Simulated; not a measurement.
**Single-point calculation of Ca**

Ca (P4/mbm, 6 atoms in the cell), computed with DFT PBE, scalar-relativistic, plane waves, PAW, no spin polarisation.

The structure was made by a generator, so it may or may not be a known phase. Figures and captions count atoms from 1; the log counts them from 0 in places.

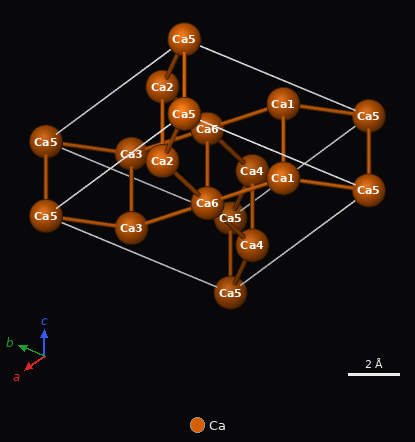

**Figure 1.** The structure as given in the input (ball-and-stick view of the cell of the calculation, seen at an oblique angle; atoms are numbered from 1 in the order of the input).

### The input
```yaml
crystal:
  lattice:
    - [9.1723560567, 0.0, 0.0]
    - [0.0, 9.1723560567, 0.0]
    - [0.0, 0.0, 3.5554496933]
  atoms:
    - { symbol: Ca, position: [0.1465189935, 0.3534810065, 0.0] }
    - { symbol: Ca, position: [0.3534810065, 0.8534810065, 0.0] }
    - { symbol: Ca, position: [0.8534810065, 0.6465189935, 0.0] }
    - { symbol: Ca, position: [0.6465189935, 0.1465189935, 0.0] }
    - { symbol: Ca, position: [0.0, 0.0, 0.0] }
    - { symbol: Ca, position: [0.5, 0.5, 0.0] }
basis:
  ecutwfc: 420
kpoints:
  mp_grid: { grid: [4, 4, 10] }
  band_path:
    path:
      - [[0.0, 0.0, 0.0], [0.0, 0.5, 0.0], [0.5, 0.5, 0.0], [0.0, 0.0, 0.0], [0.0, 0.0, 0.5], [0.0, 0.5, 0.5], [0.5, 0.5, 0.5], [0.0, 0.0, 0.5]]
      - [[0.0, 0.5, 0.0], [0.0, 0.5, 0.5]]
      - [[0.5, 0.5, 0.0], [0.5, 0.5, 0.5]]
    npoints: 14
hamiltonian:
  xc: pbe
scf:
  occupations: { method: gaussian, width: 0.1 }
  n_extra_bands: 15
output:
  forces: true
  stress: true
  eigenvalues: true
  populations: true
  dos: { projected: true, de: 0.02, nscf_kmesh: { grid: [5, 5, 12] } }
  bader: true
  write_density: true
  write_potential: true
  elf: true
  volumetric_format: npy
```

Hardware: 1 thread of Arm Neoverse V1, 24 GiB of memory available, shared host.

Launch command:
```bash
dft run input.yaml --threads 1 --pin off --max-ram 2560MiB --backend cpu --events-out ev --progress --plain --runs-dir out
```

### Log
```
scf.n_extra_bands = 15 over 30 filled bands (N_el = 60.0): the run solves 45 bands
Engine: dft, aarch64-unknown-linux-gnu
Pseudopotentials: kind: paw
Pseudopotential: Ca, paw, valence charge 10, recommended cutoff 420 eV (normal), Ca.paw
Functional definition: PBE
  parameter kappa = 0.804
  parameter beta = 0.06672455060314922
  exchange = pbe_x(kappa = kappa, mu = beta*pi^2/3)
  correlation = pbe_c(beta = beta)
Crystal: 6 atoms, lattice volume = 299.128 Å³
Basis set: ecut = 420 eV, 5871 PW (Γ), exchange–correlation on 128×128×48 points (8 copies of the dense FFT grid, shifted against one another)
Bands: 45, of which v1, the nominal top of the filled ones, is band 30 counted from 1 (29 counted from 0)
Symmetry: 16 space group operations
Space group: P4/mbm (ITA 127), of the structure as read, at distance tolerance 6.7e-5 Å
k-points: 36 of 160
Non-local potential: Ca, projectors of the file, l = 0: 3, l = 1: 2, l = 2: 2
PAW form: soft (Blöchl's): semilocal exchange-correlation on the pseudo side does not see the compensation charge
PAW one-centre angular grid: Ca, 110 points (default); XC on 64 Gauss nodes
Initial density: superposition of atomic densities (neutral atoms: chi_scale 0, normalization atom), corrected by the library's trained network
Initial wavefunctions: pseudopotential atomic-orbital guess
Functional: x = pbe(κ = 0.804, μ = 0.2195149727645171), c = pbe(β = 0.06672455060314922)
SCF iter   1: F=—  HF=-10897.834428 eV  |F-HF|=—  |Δ(HF+E_count)|=         —  Δρ=1.86e-3  dr2=2.63e-2  ethr=1.77e-3  ⟨swp⟩=11.8  Hψ=9462  notcnv=0
preconditioner: auto → Kerker (q_TF=auto, 2.087 Å⁻¹)  [metal: Δε(μ)=0.008 eV  Ē_g=2.401 eV  σ=0.100 eV  W_gap=0.05  n_scr=46 (ndim 8)  ℏωp=7.4 eV  f_vac=0.000  D(μ)=8.89/eV (n_scr^D=62)]
SCF iter   2: F=—  HF=-10897.840902 eV  |F-HF|=—  |Δ(HF+E_count)|=   6.47e-3  Δρ=1.23e-3  dr2=1.03e-2  ethr=4.38e-5  ⟨swp⟩=1.8  Hψ=1995  notcnv=0  defer=2
SCF iter   3: F=—  HF=-10897.840691 eV  |F-HF|=—  |Δ(HF+E_count)|=   2.11e-4  Δρ=3.79e-4  dr2=1.28e-3  ethr=1.71e-5  ⟨swp⟩=2.0  Hψ=1558  notcnv=0  defer=2
SCF iter   4: F=—  HF=-10897.840586 eV  |F-HF|=—  |Δ(HF+E_count)|=   1.05e-4  Δρ=1.20e-4  dr2=8.19e-5  ethr=2.13e-6  ⟨swp⟩=2.0  Hψ=1634  notcnv=0  defer=2
SCF iter   5: F=—  HF=-10897.840795 eV  |F-HF|=—  |Δ(HF+E_count)|=   2.09e-4  Δρ=3.13e-5  dr2=7.10e-6  ethr=1.36e-7  ⟨swp⟩=2.0  Hψ=1637  notcnv=0  defer=2
SCF iter   6: F=—  HF=-10897.840796 eV  |F-HF|=—  |Δ(HF+E_count)|=   6.12e-7  Δρ=9.41e-6  dr2=7.21e-7  ethr=1.18e-8  ⟨swp⟩=2.0  Hψ=1643  notcnv=0  defer=2
SCF iter   7: F=-10897.840796 eV  HF=-10897.840796 eV  |F-HF|=2.38e-8  |Δ(HF+E_count)|=   3.61e-8  Δρ=2.55e-6  dr2=6.58e-8  ethr=1.67e-10  ⟨swp⟩=18.8  Hψ=11839  notcnv=0
SCF 1 converged in 7 iterations: F = -10897.840796 eV  dr2 = 6.58e-8
  greatest PAW one-centre occupation: 0.996 electrons in one spin orbital (limit 2), on the Ca atom at site 5 (counted from 0), in its partial waves of l = 0
NSCF: frozen V_eff on 129 k-points
NSCF: frozen V_eff on 42 k-points
SCF converged after 7 iterations
Free energy (F): -10897.840796 eV
Harris-Foulkes:  -10897.840796 eV  (|F-HF|=2.38e-8)
Internal energy: -10897.795232 eV  (E = F + TS)
E sigma→0 (E₀):  -10897.818014 eV
Entropy (-TS):   -0.045563 eV (-7.594 meV/atom)
Fermi energy:    3.772540 eV
--- Per-component energies (eV) ---
  E_band       = -1141.053549
  E_kinetic    = 1650.330444
  E_local      = -5600.027190  (includes V_loc(G=0)·N_el)
  E_nonlocal   = 382.685288
  E_hartree    = 1912.846587
  E_xc         = -812.752790
  E_vxc        = -1012.851945  (∫ρ·V_xc dr)
  E_paw        = -5149.485481  (= ΣΔE_a)
  E_vpaw       = -386.889859  (= ΣTr[D̂ρ^β])
  E_aug_tail   = -0.000036  (compensation charges beyond the density's cutoff)
  E_ewald      = -3281.392055
  E_smearing   = -0.045563  (= −TS)
  E_closure    = 0.000000  (closes the sum)
  Σ components = -10897.840796   (vs F -10897.840796, Δ=0.00e0)
--- Forces (eV/Å), atoms counted from 1 ---
  atom   1  Ca    -0.00078447     0.00078447    -0.00000000
  atom   2  Ca     0.00078447     0.00078447    -0.00000000
  atom   3  Ca     0.00078447    -0.00078447     0.00000000
  atom   4  Ca    -0.00078447    -0.00078447     0.00000000
  atom   5  Ca    -0.00000000    -0.00000000     0.00000000
  atom   6  Ca     0.00000000    -0.00000000    -0.00000000
  max |Σ_I F_I| component: 1.73e-18 eV/Å
--- Stress (GPa, compression-positive) ---
        0.019775      -0.000000      -0.000000
       -0.000000       0.019775       0.000000
       -0.000000       0.000000      -0.007958
  P = ⅓ Tr σ = 0.0105 GPa (0.105 kbar)
--- Band table (eV; the first three rows and the last of 36) ---
  k-point 0: bands = ["-38.7786", "-38.7778", "-38.7747", "-38.7747", "-38.5027", "-38.5021", "-19.7995", "-19.7995", "-19.7897", "-19.7863", "-19.7643", "-19.7609", "-19.7478", "-19.7478", "-19.6512", "-19.6503", "-19.6469", "-19.6469", "-19.5169", "-19.5169", "-19.4896", "-19.4896", "-19.3688", "-19.3683", "0.1448", "1.7141", "1.9772", "2.0872", "2.0872", "3.2604", "3.5058", "3.6497", "3.6497", "4.4755", "4.5409", "4.5738", "4.6863", "4.6863", "5.0261", "5.0352", "5.0594", "5.0841", "5.5162", "5.5162", "6.5313"]
  k-point 1: bands = ["-38.7772", "-38.7764", "-38.7733", "-38.7733", "-38.5013", "-38.5007", "-19.7975", "-19.7975", "-19.7878", "-19.7845", "-19.7625", "-19.7591", "-19.7461", "-19.7461", "-19.6684", "-19.6674", "-19.6639", "-19.6639", "-19.5151", "-19.5151", "-19.4880", "-19.4880", "-19.3861", "-19.3855", "0.2819", "1.8390", "2.1132", "2.2053", "2.2053", "3.3831", "3.5969", "3.6907", "3.6907", "4.5103", "4.5950", "4.6210", "4.7814", "4.7814", "5.1182", "5.1245", "5.1249", "5.1372", "5.5529", "5.5529", "6.3314"]
  k-point 2: bands = ["-38.7734", "-38.7727", "-38.7696", "-38.7696", "-38.4975", "-38.4969", "-19.7923", "-19.7923", "-19.7829", "-19.7797", "-19.7578", "-19.7546", "-19.7417", "-19.7417", "-19.7133", "-19.7120", "-19.7081", "-19.7081", "-19.5105", "-19.5105", "-19.4838", "-19.4838", "-19.4312", "-19.4304", "0.6810", "2.1925", "2.4924", "2.5310", "2.5310", "3.7011", "3.7831", "3.7831", "3.8630", "4.6001", "4.6779", "4.7485", "5.0426", "5.0426", "5.2085", "5.3024", "5.3108", "5.4765", "5.6581", "5.6581", "6.0371"]
  k-point 35: bands = ["-38.7630", "-38.7630", "-38.7601", "-38.7601", "-38.4874", "-38.4874", "-19.8275", "-19.8275", "-19.8225", "-19.8225", "-19.7742", "-19.7742", "-19.7740", "-19.7740", "-19.7484", "-19.7484", "-19.7241", "-19.7241", "-19.5466", "-19.5466", "-19.4988", "-19.4988", "-19.4728", "-19.4728", "3.5182", "3.5182", "3.5316", "3.5316", "3.6036", "3.6036", "3.9451", "3.9451", "3.9476", "3.9476", "4.5462", "4.5462", "4.8788", "4.8788", "5.3072", "5.3072", "5.4087", "5.4087", "5.6789", "5.6789", "6.0276"]
--- Löwdin populations: 6 sites ---
  site symbol       q [e]
     0     Ca      9.3534
     1     Ca      9.3534
     2     Ca      9.3534
     3     Ca      9.3534
     4     Ca      9.3995
     5     Ca      9.3995
  spilling = 0.063126 (of n_electrons = 60.000000)
--- Bader charges: 6 sites ---
  site symbol  charge [e]  shift [e]
     0     Ca      0.1314     0.0000
     1     Ca      0.1314     0.0000
     2     Ca      0.1314     0.0000
     3     Ca      0.1314     0.0000
     4     Ca     -0.2628     0.0000
     5     Ca     -0.2628     0.0000
  estimated error of the sums over rays = 2.4e-4 e
```

### File bader_charges.tsv
```
# site	symbol	x_ang	y_ang	z_ang	partial_charge_e	electrons	volume_ang3	relative_density_drop	shared_charge_e	partial_wave_shift_e
# quadrature_error_electrons = 2.4e-4
0	Ca	1.3439	3.2423	0.0000	0.13140	19.86860	48.78	-	0.13140	0.00000
1	Ca	3.2423	7.8284	0.0000	0.13140	19.86860	48.78	-	0.13140	0.00000
2	Ca	7.8284	5.9301	0.0000	0.13140	19.86860	48.78	-	0.13140	0.00000
3	Ca	5.9301	1.3439	0.0000	0.13140	19.86860	48.78	-	0.13140	0.00000
4	Ca	0.0000	0.0000	0.0000	-0.26280	20.26280	52.01	-	-0.26280	0.00000
5	Ca	4.5862	4.5862	0.0000	-0.26279	20.26279	52.01	-	-0.26279	0.00000
```

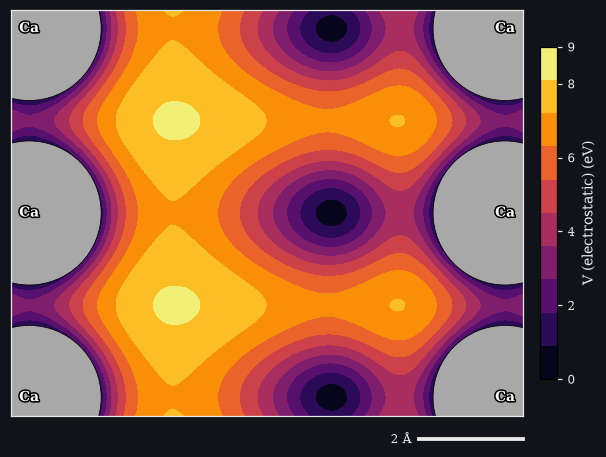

**Figure 2.** Electrostatic potential energy of an electron on the (100) plane of the conventional cell. Grey discs, where drawn, cover atomic cores. The section cuts through Ca sites. Outside the cores the potential energy rises away from the atoms and is highest about 3.1 Å from the nearest atoms; outside the discs it spans about 7 eV, and its zero is arbitrary. Core electrons are frozen (PAW), so the fields are smoothed inside the atomic spheres.

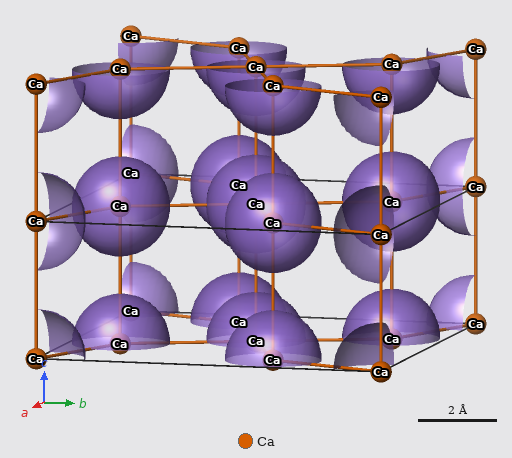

**Figure 3.** Isosurface of the valence pseudo-density at 0.1 e/Å³ (purple), seen slightly off an axis. Sticks mark near contacts. The outline is the cell set on symmetry axes. At this value the density breaks into separate islands; it holds about 80 % of the electrons treated as valence (semicore included). It is pinched off along the Ca–Ca (3.51 Å), Ca–Ca (3.56 Å) and Ca–Ca (3.80 Å) contacts. On the grid the lowest density along these lines, outside the cores, is 0.06 e/Å³ (Ca–Ca, 3.51 Å), 0.06 e/Å³ (Ca–Ca, 3.56 Å) and 0.04 e/Å³ (Ca–Ca, 3.80 Å).

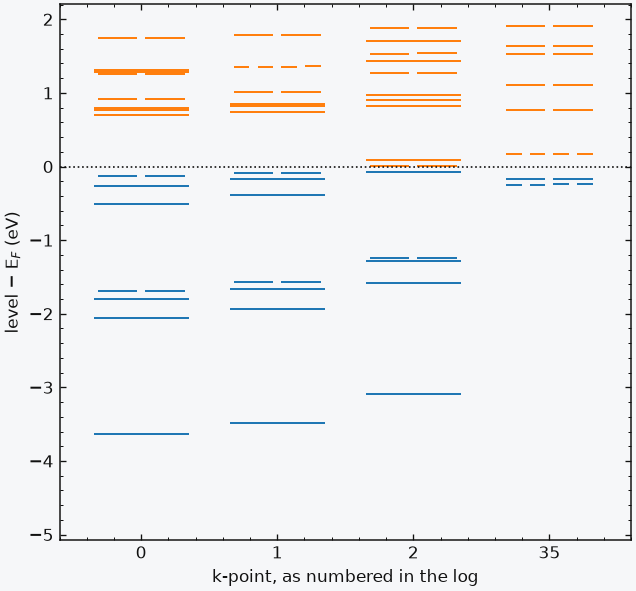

**Figure 4.** Kohn–Sham levels near the Fermi level (dotted) at the few k-points that the log prints; levels within 0.02 eV of each other stand side by side. The system is metallic on the full mesh.

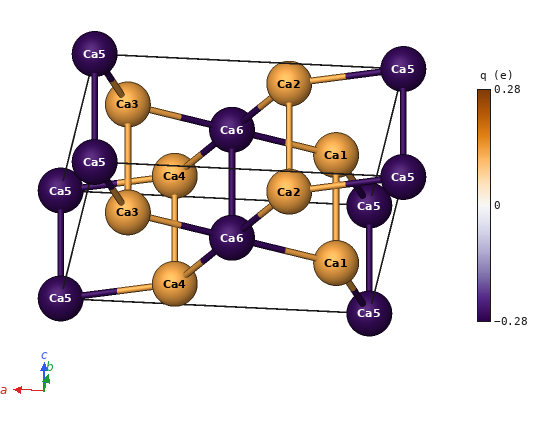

**Figure 5.** Bader charges, as the colour of each atom (ball-and-stick view of the cell of the calculation, seen at an oblique angle; atoms are numbered from 1 in the order of the input). By element: Ca −0.26 to +0.13 e.

### Results in brief

```json
{"quantity": "outcome", "value": "converged"}
{"quantity": "space group (tolerance 0.01 Å)", "value": "P4/mbm (127)"}
{"quantity": "electrons treated", "value": "60"}
{"quantity": "free energy", "value": "−10897.8408 eV"}
{"quantity": "Fermi energy", "value": "3.773 eV"}
{"quantity": "gap on the k-point mesh", "value": "none (metallic)"}
{"quantity": "pressure", "value": "0.01 GPa"}
{"quantity": "largest force (length of the vector)", "value": "0.001 eV/Å"}
{"quantity": "wall time", "value": "1.8 min"}
{"quantity": "peak memory", "value": "1.1 GiB"}
```
